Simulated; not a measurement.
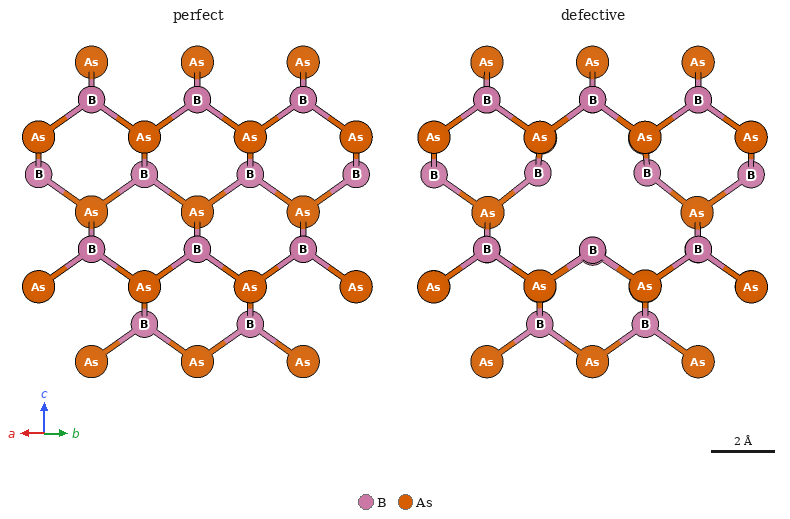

Left: perfect BAs. Right: the same region with one point defect, after relaxing the atoms in a supercell of 64 sites. The picture is a ball-and-stick view of the atoms within 6.0 Å of one point, in a slice 5.0 Å thick across the line of sight, seen along [110].

The calculation used DFT, PBEsol, PAW, plane waves. Set-up: plane-wave cutoff 420 eV; k-point mesh 1 × 1 × 1; mesh shifted by (0.25, 0.25, 0.25); collinear spin. Fermi-Dirac smearing of 0.01 eV. The axes drawn are those of the host's conventional cell.

What kind of defect was made?

An arsenic atom is taken out (a vacancy).

The charge state of the cell is 0.

How does the lattice respond?

Around the empty As site the host had 4 B at 2.06 Å; after relaxation the nearest atoms are 4 B at 2.14 to 2.21 Å. Of the host's atoms, a boron atom moves furthest from its site, by 0.14 Å. The cell's net moment is 1.00 μB.

Timing: the PBEsol relaxation behind this (63 atoms in its input) took 8.4 s of wall time on one NVIDIA GB300 GPU, with 8 threads of Arm Neoverse V2. The machine was shared, and the program was a development build.
